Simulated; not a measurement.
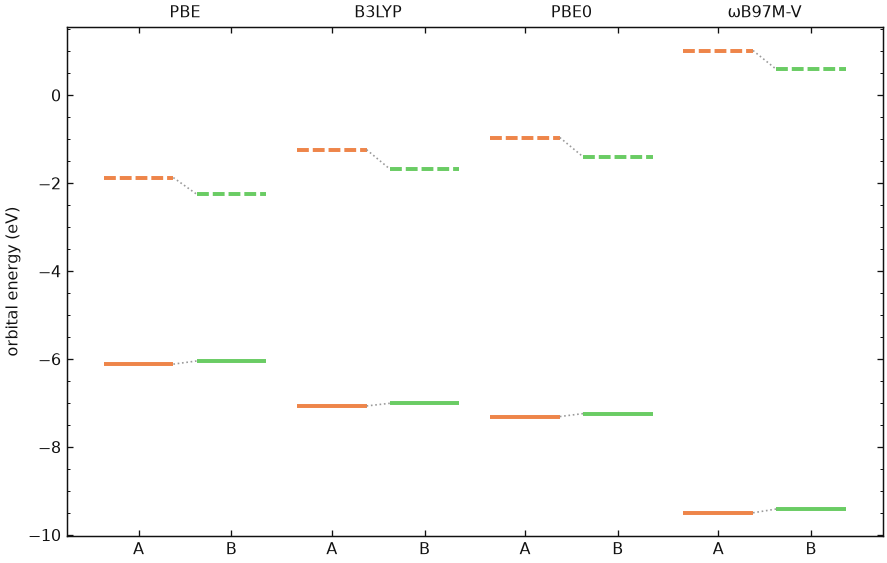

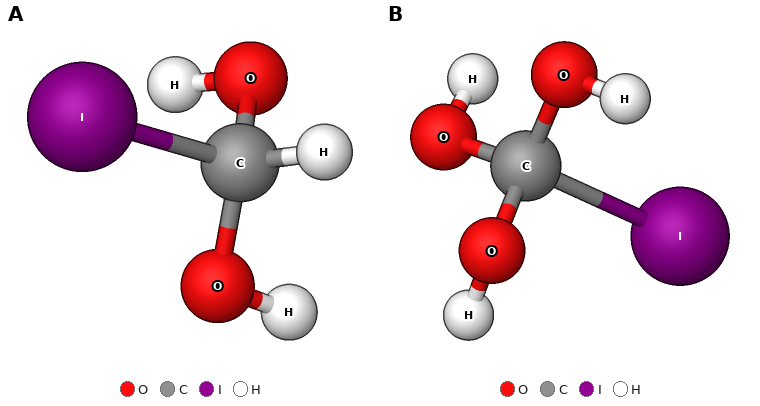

One change: A, CH₃IO₂ (SMILES OC(O)I), becomes B, CH₃IO₃ (SMILES OC(O)(O)I). H on C is replaced by OH. HOMO (solid) and LUMO (dashed) computed in def2-TZVPP at PBE0-D4/def2-TZVP geometries, both minima by their frequencies, gas phase. Empty levels above zero depend strongly on the basis.

What does the change do to HOMO and LUMO?

PBE: the HOMO rises by 0.07 eV, the LUMO falls by 0.37 eV, and the separation goes from 4.24 to 3.80 eV. B3LYP: the HOMO rises by 0.06 eV, the LUMO falls by 0.44 eV, and the separation goes from 5.83 to 5.33 eV. PBE0: the HOMO rises by 0.07 eV, the LUMO falls by 0.44 eV, and the separation goes from 6.35 to 5.84 eV. ωB97M-V: the HOMO rises by 0.08 eV, the LUMO falls by 0.42 eV, and the separation goes from 10.51 to 10.00 eV.

Do the functionals agree on the effect?

They agree on the direction for both levels; the HOMO shift lies between 0.06 and 0.08 eV and the LUMO shift between −0.44 and −0.37 eV, while the separations themselves differ by up to 6.3 eV between functionals.

Caveats: core potentials past krypton; spin-orbit coupling is left out, and with I it can shift these values.
